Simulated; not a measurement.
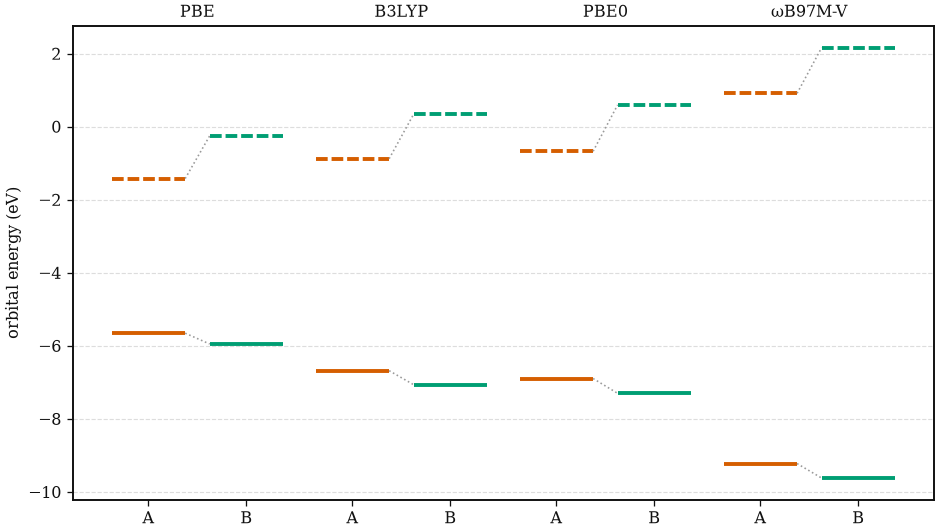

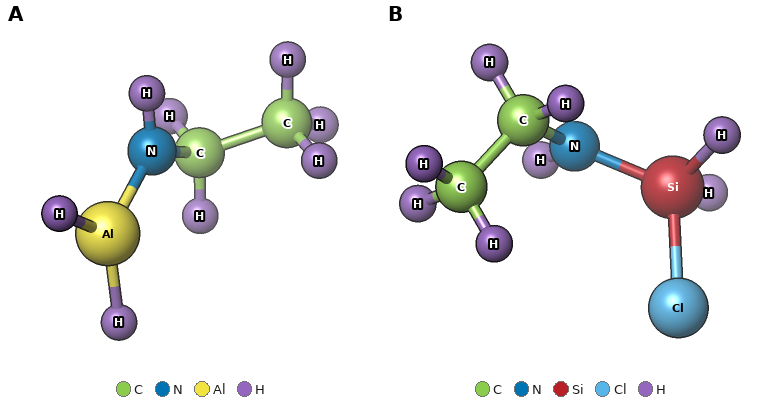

One change: A, C₂H₈AlN (SMILES CC[NH][AlH2]), becomes B, C₂H₈ClNSi (SMILES CCN[SiH2]Cl). AlH₂ on N is replaced by SiH₂Cl (bound through Si). HOMO (solid) and LUMO (dashed) computed in def2-TZVPP at PBE0-D4/def2-TZVP geometries, both minima by their frequencies, gas phase. Empty levels above zero depend strongly on the basis.

> What does the change do to HOMO and LUMO?

PBE: the HOMO falls by 0.30 eV, the LUMO rises by 1.17 eV, and the separation goes from 4.23 to 5.70 eV. B3LYP: the HOMO falls by 0.38 eV, the LUMO rises by 1.22 eV, and the separation goes from 5.80 to 7.41 eV. PBE0: the HOMO falls by 0.40 eV, the LUMO rises by 1.27 eV, and the separation goes from 6.22 to 7.90 eV. ωB97M-V: the HOMO falls by 0.40 eV, the LUMO rises by 1.25 eV, and the separation goes from 10.14 to 11.78 eV.

> Do the functionals agree on the effect?

They agree on the direction for both levels; the HOMO shift lies between −0.40 and −0.30 eV and the LUMO shift between 1.17 and 1.27 eV, while the separations themselves differ by up to 6.1 eV between functionals.

Note: one conformer of each flexible molecule.
